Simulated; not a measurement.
**BH₅OSi···H₂O: density, localisation and related maps**

The calculation's input:

```
crystal:
  periodic: [false, false, false]
  atoms:
    - {symbol: B, position_ang: [-0.177355, 0.814326, -0.638478]}
    - {symbol: O, position_ang: [1.576660, 1.020986, -0.729966]}
    - {symbol: H, position_ang: [-0.402214, 0.186823, -1.645204]}
    - {symbol: H, position_ang: [-0.529188, 1.973141, -0.618510]}
    - {symbol: H, position_ang: [1.828744, 0.888852, 0.194540]}
    - {symbol: O, position_ang: [-0.269572, 0.129687, 0.594707]}
    - {symbol: Si, position_ang: [-0.825246, -1.384736, 0.870660]}
    - {symbol: H, position_ang: [1.770919, 1.938956, -0.951196]}
    - {symbol: H, position_ang: [-0.319381, -1.812098, 2.201003]}
    - {symbol: H, position_ang: [-0.341491, -2.337314, -0.166748]}
    - {symbol: H, position_ang: [-2.311878, -1.418723, 0.889090]}
basis:
  gaussian: {orbitals: def2-TZVPP}
hamiltonian: {xc: pbe0, dispersion: d4}
output: {orbitals: {seedname: orbitals}}
```

Launched as:

```sh
dft run in.yaml --threads 4 --pin off --events-out ev --progress --plain --max-ram 9574MiB
```

The product side of a reaction path; geometry: PBE0-D4/def2-TZVP.

Theory: RKS PBE0-D4/def2-TZVPP.

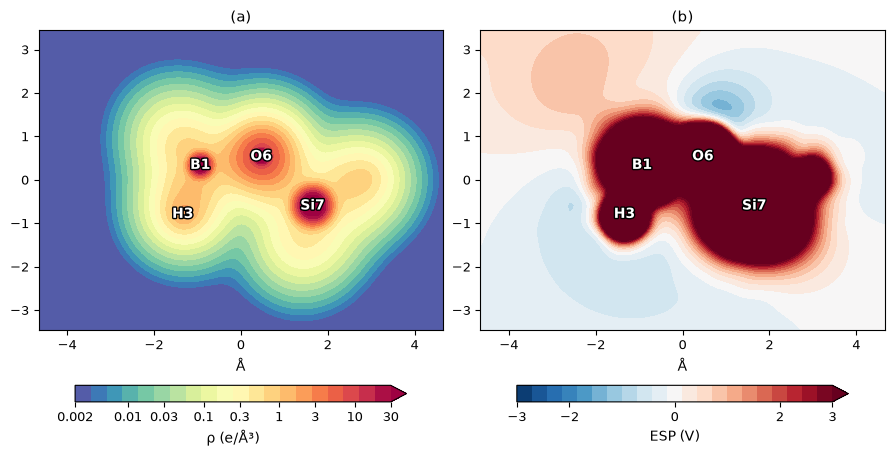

Figure 1. (a) total electron density; (b) electrostatic potential on the plane of atoms B1, O6 and Si7.

Describe what can be read from this map.

The section cuts through B, H, O and Si sites. B–O (1.41 Å): ρ is about 1.8 e/Å³ halfway. Si–O (1.64 Å): ρ is about 1.2 e/Å³ halfway. B–H (1.21 Å): ρ is about 1.2 e/Å³ halfway. Outside the dense part of the complex the potential is most negative (−1.4 V) near O6.

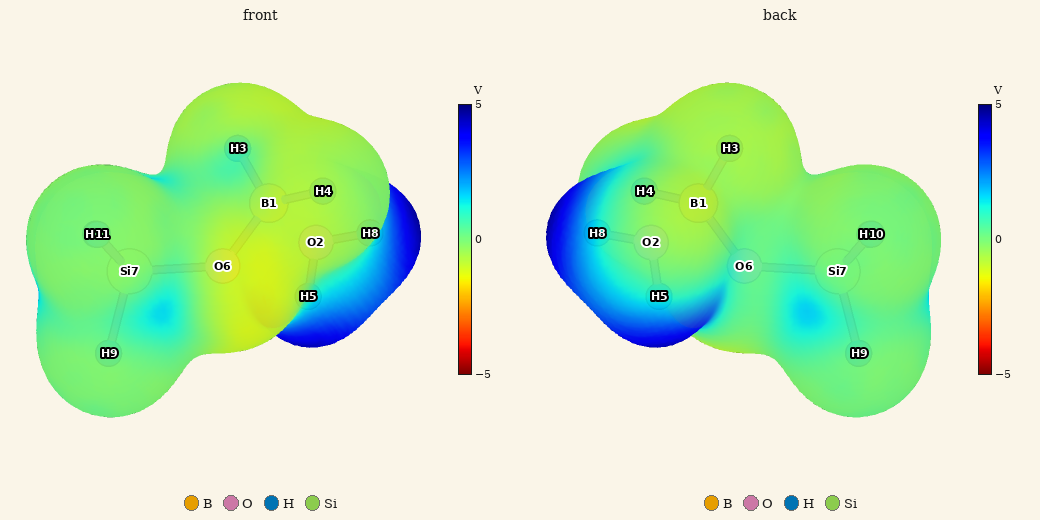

Figure 2. The electrostatic potential painted on the density surface at 0.004 e/bohr³, seen from the front and from behind; the colour scale runs from red (negative) to blue (positive).

Which sites attract a positive test charge, and which a negative one?

A positive charge is drawn to the negative regions and a negative charge to the positive ones. The most negative region (about −1.4 V) lies over O6, the most positive (about +4.5 V) over H8. O6 is a likely acceptor of a hydrogen bond.

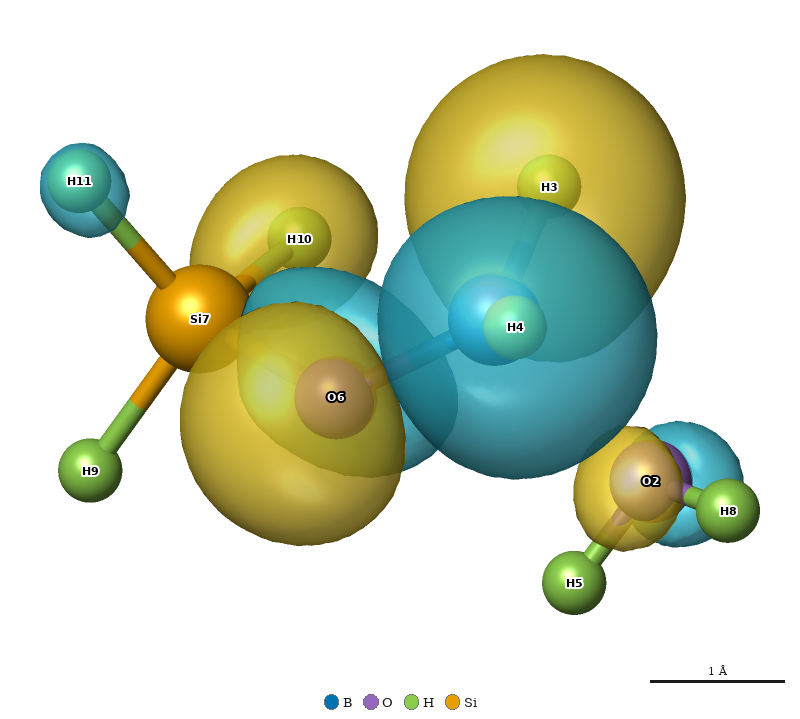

Figure 3. The HOMO at ±0.1 Å⁻³ᐟ² (yellow and cyan are the two phases), seen at a tilt.

Describe this orbital and give its energy.

Its weight (Hirshfeld) is mainly on O6 (about 30 %), B1 (about 20 %), H4 (about 20 %) and H3 (about 15 %). Its energy is −7.59 eV.

Timing: the PBE0-D4/def2-TZVPP run behind this (11 atoms in its input) took 1.6 s of wall time on 4 threads of Intel Xeon Platinum 8488C. The host was shared, so the time is rough. The program was a development build.
